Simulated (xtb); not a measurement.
## Geometry relaxation, with input and output: C2H6S4W (part 1 of 4)

The run: geometry relaxation of C2H6S4W (WS2(SMe)2), SMILES C[S][W](=[S])(=[S])[S]C. Method and program: GFN2-xTB (xtb 6.7.1).

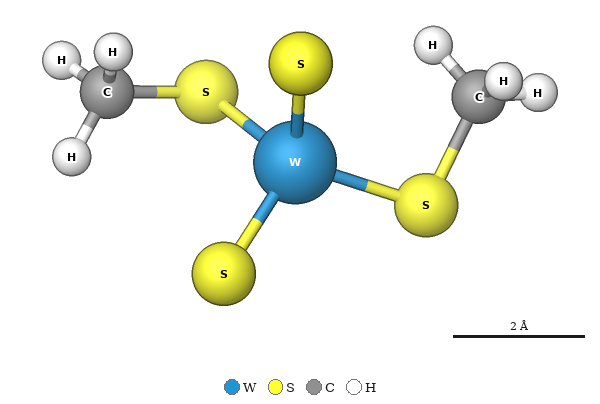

Figure 1. The input geometry (ball-and-stick view, seen at a tilt). Sticks mark near contacts. Bond lengths as drawn: C–H 1.06 to 1.17 Å, C–S 1.71 to 1.84 Å and S–W 2.16 to 2.46 Å.

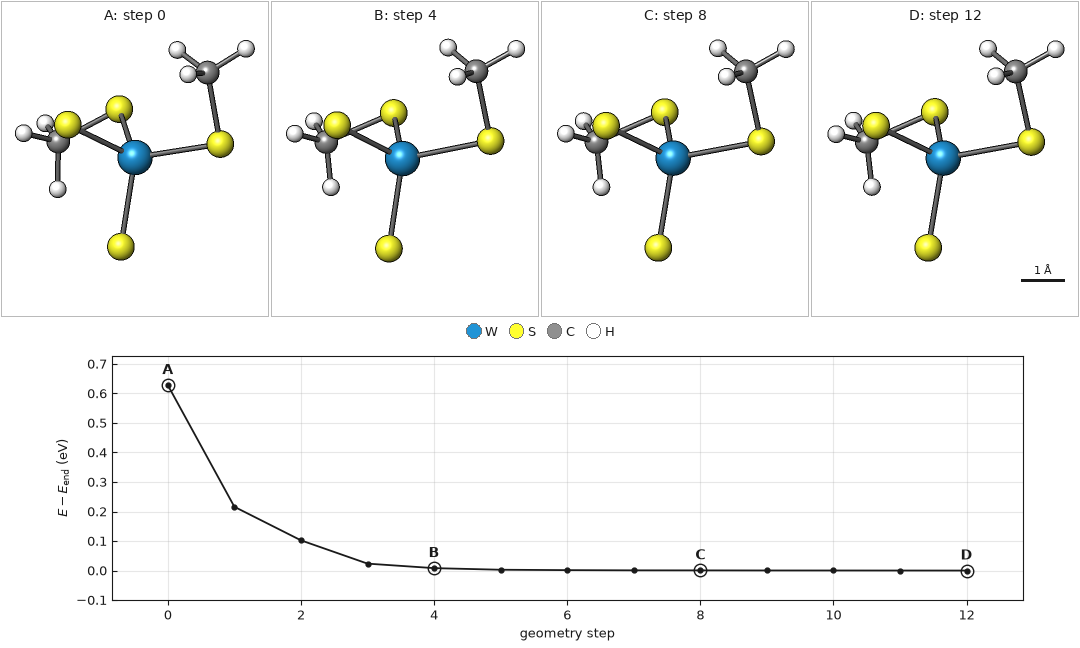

Figure 2. Frames of the relaxation (ball-and-stick view, seen at a tilt) above the curves, on which the letters mark them (steps are counted from 0).

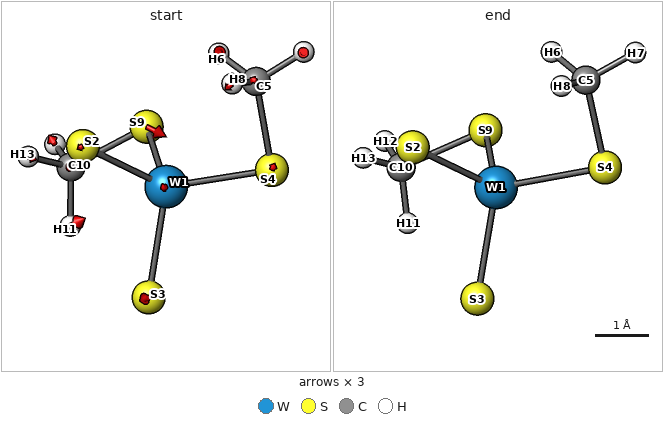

Figure 3. Before (left) and after (right) the relaxation, at one scale (ball-and-stick view, seen at a tilt). The red arrows give the displacements, magnified 3 times. The energy falls by 0.628 eV in 12 geometry steps. The largest moves after the best rigid fit, 0.16 Å, are those of S9 and H11. Largest moves by element: S 0.16 Å, H 0.16 Å, W 0.06 Å, C 0.05 Å. Among the contacts that change: S9–C10 1.706 → 1.829 Å, W1–S9 2.457 → 2.337 Å, W1–S4 2.216 → 2.303 Å, C10–H13 1.171 → 1.093 Å. Among the angles that change: S9–C10–H11 120.5° → 108.8°, H7–C5–H8 101.5° → 109.9°, H6–C5–H8 103.4° → 110.9°. (Atoms are counted from 1 in the order of the input.)

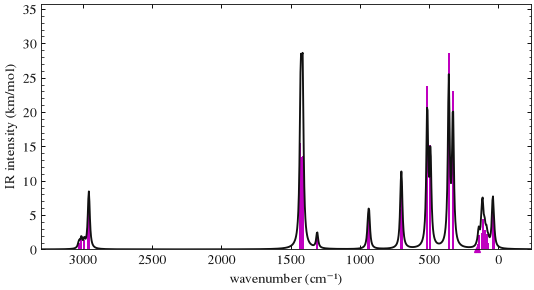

Figure 4. Harmonic infrared spectrum, unscaled: sticks (degenerate modes added up, dark ones marked on the axis) with a Lorentzian envelope of 16 cm⁻¹ full width, scaled to the tallest stick. 33 modes from 35 to 3030 cm⁻¹, none imaginary. The strongest line is at 358 cm⁻¹ (29 km/mol).

The input that produced these results follows, with the program's output.

### Input file (input.xyz)
```
13
start
W      0.00373000     0.13670000    -0.86450000
S      2.07566000     0.44261000    -0.27773000
S     -0.01359000    -0.89344000    -2.76378000
S     -1.13684000     2.02811000    -1.03994000
C     -0.40976000     2.86818000     0.42851000
H     -0.12230000     2.17502000     1.18547000
H     -1.00274000     3.70189000     0.80143000
H      0.53426000     3.36785000     0.17003000
S     -0.84466000    -1.39306000     0.86114000
C      0.01630000    -2.80277000     0.43560000
H     -0.18563000    -3.33270000    -0.57152000
H     -0.23162000    -3.55515000     1.13532000
H      1.16298000    -2.57515000     0.49814000
```

Launched with:
```bash
xtb input.xyz --ohess normal | tee input.out
```

### Output
```
* xtb version 6.7.1
   ID    Z sym.   atoms
    1   74 W      1
    2   16 S      2-4, 9
    3    6 C      5, 10
    4    1 H      6-8, 11-13

           -------------------------------------------------
          |                Calculation Setup                |
           -------------------------------------------------

          program call               : xtb input.xyz --ohess normal
          coordinate file            : input.xyz
          omp threads                :                     1

           -------------------------------------------------
          |                 G F N 2 - x T B                 |
           -------------------------------------------------

      * Hamiltonian:
        H0-scaling (s, p, d)           1.850000    2.230000    2.230000
        zeta-weighting                 0.500000
      * Dispersion:
        s8                             2.700000
        a1                             0.520000
        a2                             5.000000
        s9                             5.000000
      * Repulsion:
        kExp                           1.500000    1.000000
        rExp                           1.000000
      * Coulomb:
        alpha                          2.000000
        third order                    shell-resolved
        anisotropic                    true
        a3                             3.000000
        a5                             4.000000
        cn-shift                       1.200000
        cn-exp                         4.000000
        max-rad                        5.000000

          ...................................................
          :                      SETUP                      :
          :.................................................:
          :  # basis functions                  64          :
          :  # atomic orbitals                  59          :
          :  # shells                           25          :
          :  # electrons                        44          :
          :  max. iterations                   250          :
          :  Hamiltonian                  GFN2-xTB          :
          :  restarted?                      false          :
          :  GBSA solvation                  false          :
          :  PC potential                    false          :
          :  electronic temp.          300.0000000     K    :
          :  accuracy                    1.0000000          :
          :  -> integral cutoff          0.2500000E+02      :
          :  -> integral neglect         0.1000000E-07      :
          :  -> SCF convergence          0.1000000E-05 Eh   :
          :  -> wf. convergence          0.1000000E-03 e    :
          :  Broyden damping             0.4000000          :
          :  net charge                          0          :
          :  unpaired electrons                  0          :
          ...................................................

 iter      E             dE          RMSdq      gap      omega  full diag
   1    -12.8720410 -0.128720E+02  0.201E+01    0.42       0.0  T
   2     -9.8235385  0.304850E+01  0.263E+01    4.06       1.0  T
   3    -18.0034060 -0.817987E+01  0.221E+01    3.55       1.0  T
   4    -20.0141258 -0.201072E+01  0.133E+01    3.10       1.0  T
   5    -21.0664861 -0.105236E+01  0.110E+01    2.73       1.0  T
   6    -21.8727554 -0.806269E+00  0.925E+00    2.33       1.0  T
   7    -21.9870611 -0.114306E+00  0.850E+00    2.33       1.0  T
   8    -22.0619503 -0.748892E-01  0.757E+00    2.38       1.0  T
   9    -22.9123848 -0.850434E+00  0.436E+00    1.15       1.0  T
  10    -22.7886896  0.123695E+00  0.440E+00    1.05       1.0  T
  11    -22.7771854  0.115042E-01  0.430E+00    1.04       1.0  T
  12    -22.8688598 -0.916744E-01  0.350E+00    1.12       1.0  T
  13    -22.9604060 -0.915462E-01  0.237E+00    1.19       1.0  T
  14    -23.0289677 -0.685616E-01  0.107E+00    1.30       1.0  T
  15    -23.0356897 -0.672206E-02  0.794E-01    1.42       1.0  T
  16    -23.0389607 -0.327095E-02  0.213E-01    1.39       1.0  T
  17    -23.0393713 -0.410661E-03  0.152E-01    1.37       1.0  T
  18    -23.0392850  0.863716E-04  0.108E-01    1.37       1.0  T
  19    -23.0394157 -0.130780E-03  0.421E-02    1.37       1.0  T
  20    -23.0394300 -0.142478E-04  0.218E-02    1.37       1.3  T
  21    -23.0394332 -0.321707E-05  0.454E-03    1.38       6.1  T
  22    -23.0394334 -0.185932E-06  0.188E-03    1.38      14.8  T
  23    -23.0394334  0.433301E-07  0.208E-03    1.37      13.4  T
  24    -23.0394334 -0.568518E-07  0.262E-04    1.38     105.8  T
  25    -23.0394334  0.637634E-09  0.268E-04    1.38     103.7  T

   *** convergence criteria satisfied after 25 iterations ***

         #    Occupation            Energy/Eh            Energy/eV
      -------------------------------------------------------------
         1        2.0000           -0.7848312             -21.3563
       ...           ...                  ...                  ...
        16        2.0000           -0.4242483             -11.5444
        17        2.0000           -0.4189618             -11.4005
        18        2.0000           -0.4157956             -11.3144
        19        2.0000           -0.4137498             -11.2587
        20        2.0000           -0.4123286             -11.2200
        21        2.0000           -0.3993921             -10.8680
        22        2.0000           -0.3891779             -10.5901 (HOMO)
        23                         -0.3386466              -9.2150 (LUMO)
        24                         -0.3306990              -8.9988
        25                         -0.3010618              -8.1923
        26                         -0.2863447              -7.7918
        27                         -0.2735865              -7.4447
       ...                                ...                  ...
        59                          1.9193556              52.2283
      -------------------------------------------------------------
                  HL-Gap            0.0505312 Eh            1.3750 eV
             Fermi-level           -0.3639123 Eh           -9.9026 eV

 SCC (total)                   0 d,  0 h,  0 min,  0.061 sec
 SCC setup                      ...        0 min,  0.000 sec (  0.356%)
 Dispersion                     ...        0 min,  0.000 sec (  0.177%)
 classical contributions        ...        0 min,  0.000 sec (  0.062%)
 integral evaluation            ...        0 min,  0.007 sec ( 11.413%)
 iterations                     ...        0 min,  0.039 sec ( 64.542%)
 molecular gradient             ...        0 min,  0.014 sec ( 22.873%)
 printout                       ...        0 min,  0.000 sec (  0.523%)

         :::::::::::::::::::::::::::::::::::::::::::::::::::::
         ::                     SUMMARY                     ::
         :::::::::::::::::::::::::::::::::::::::::::::::::::::
         :: total energy             -22.865419866076 Eh    ::
         :: gradient norm              0.131996040164 Eh/a0 ::
         :: HOMO-LUMO gap              1.375024379036 eV    ::
         ::.................................................::
         :: SCC energy               -23.039378662468 Eh    ::
         :: -> isotropic ES            0.011786490350 Eh    ::
         :: -> anisotropic ES         -0.000288465116 Eh    ::
         :: -> anisotropic XC          0.009700069426 Eh    ::
         :: -> dispersion             -0.016275520526 Eh    ::
         :: repulsion energy           0.173958796393 Eh    ::
         :: add. restraining           0.000000000000 Eh    ::
         :: total charge              -0.000000000000 e     ::
         :::::::::::::::::::::::::::::::::::::::::::::::::::::

      -----------------------------------------------------------
     |                   =====================                   |
     |                        A N C O P T                        |
     |                   =====================                   |
     |               Approximate Normal Coordinate               |
     |                Rational Function Optimizer                |
      -----------------------------------------------------------
      -----------------------------------------------------------
     |                   =====================                   |
     |                        A N C O P T                        |
     |                   =====================                   |
     |               Approximate Normal Coordinate               |
     |                Rational Function Optimizer                |
      -----------------------------------------------------------

          ...................................................
          :                      SETUP                      :
          :.................................................:
          :   optimization level            normal          :
          :   max. optcycles                   200          :
          :   ANC micro-cycles                  20          :
          :   degrees of freedom                33          :
          :.................................................:
          :   RF solver                   davidson          :
          :   write xtbopt.log                true          :
          :   linear?                        false          :
          :   energy convergence         0.5000000E-05 Eh   :
          :   grad. convergence          0.1000000E-02 Eh/α :
          :   maxmium RF displ.          1.0000000          :
          :   Hlow (freq-cutoff)         0.1000000E-01      :
          :   Hmax (freq-cutoff)         5.0000000          :
          :   S6 in model hess.         20.0000000          :
          ...................................................

generating ANC from exact Hessian ...
Using Lindh-Hessian (1995)
 Shifting diagonal of input Hessian by    9.7856665289103653E-003
 Lowest  eigenvalues of input Hessian
    0.000000    0.000000    0.000000    0.000000    0.000000    0.000000
    0.010000    0.010384    0.010559    0.010767    0.010899    0.010994
    0.011179    0.011353    0.011541    0.011837    0.013038    0.040401
 Highest eigenvalues
    0.865095    0.995086    1.054525    1.068947    1.163982    1.377265

........................................................................
.............................. CYCLE    1 ..............................
........................................................................

 iter      E             dE          RMSdq      gap      omega  full diag
   1    -23.0394334 -0.230394E+02  0.607E-05    1.38       0.0  T
   2    -23.0394334  0.591687E-09  0.311E-04    1.38      89.1  T
   3    -23.0394334 -0.609671E-09  0.475E-05    1.38     583.5  T
     SCC iter.                  ...        0 min,  0.004 sec
     gradient                   ...        0 min,  0.013 sec
 * total energy  :   -22.8654199 Eh     change       -0.8893544E-09 Eh
   gradient norm :     0.1319962 Eh/α   predicted     0.0000000E+00 (-100.00%)
   displ. norm   :     0.4259625 α      lambda       -0.3767909E-01
   maximum displ.:     0.2075869 α      in ANC's #21, #23, #19, ...

........................................................................
.............................. CYCLE    2 ..............................
........................................................................
```

Timing: the xtb run behind this (13 atoms in its input) took 3.7 s of wall time on one thread of Intel Xeon at 2.5 GHz (Skylake/Cascade Lake). The host was shared with other jobs, which can slow a run.
